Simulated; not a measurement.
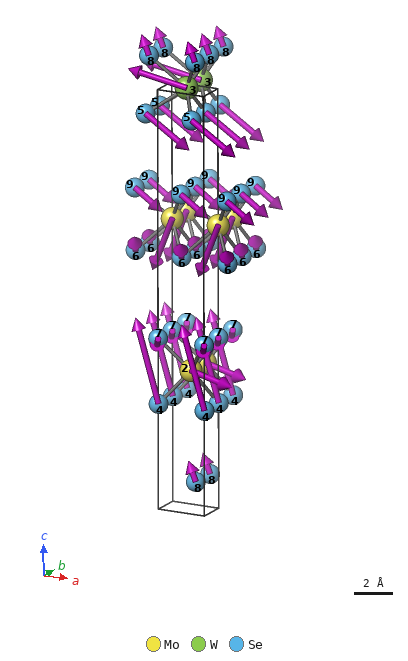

A relaxation of crystalline Mo$_{2}$WSe$_{6}$ (a generated structure, set up in P1) (coarse preliminary run). The starting structure is drawn; purple arrows show the displacements (the part carried along by the change of the cell is left out), 20 times their true length.

The picture is a ball-and-stick view of the cell of the calculation, repeated 1 × 2 × 1 with one cell outlined, seen slightly off an axis.

All numbers below come from DFT PBE, scalar-relativistic, plane waves, PAW. (plane-wave cutoff 420 eV; k-point mesh 6 × 6 × 1; occupations gaussian; smearing width 0.1 eV; no spin polarisation; cell and atoms relaxed; force threshold 0.025 eV/Å; at most 60 steps)

Question: What did the optimiser do to the structure, and how much energy did it gain?

Answer: Over 6 accepted moves (7 points after the start) the energy falls by 210 meV per atom. Largest force component: 3.5 eV/Å at the start, 0.0018 eV/Å at the end. Pressure: −2.25 GPa at the start and −0.01 GPa at the end. At 1 point the geometry stayed and the basis and grid were re-selected for the new cell (energy shift of 0.1 meV per atom at most each time). The largest move relative to the cell is that of a Se atom, 0.24 Å along [−2 −1 1]. Largest moves by element: Se 0.24 Å, Mo 0.18 Å, W 0.17 Å. The drawn cell changes as follows: a 3.425 → 3.321 Å (−3.0 %), b 3.443 → 3.321 Å (−3.6 %), c 22.628 → 23.073 Å (+2.0 %), α 90.6° → 90.0°, β 91.0° → 90.7°, γ 121.3° → 120.0°; the volume changes by −3.3 %. Some distances before and after: Mo–Se 2.865 → 2.542 Å, Mo–Se 2.785 → 2.542 Å, Mo–Se 2.755 → 2.542 Å, Mo–Se 2.720 → 2.542 Å. Bond angles that change, for instance: Se–W–Se 71.8° → 82.4°, Se–W–Se 91.9° → 81.3°, W–Se–W 91.9° → 81.3°. The space group stays P1 (No. 1). Cost: 43 s on 4 threads of AMD EPYC 9R45 96-Core Processor (Zen 5) (shared host), peak memory 0.96 GiB.

Limits of the set-up: layers or molecules are held without a dispersion correction, so their spacing is unreliable.
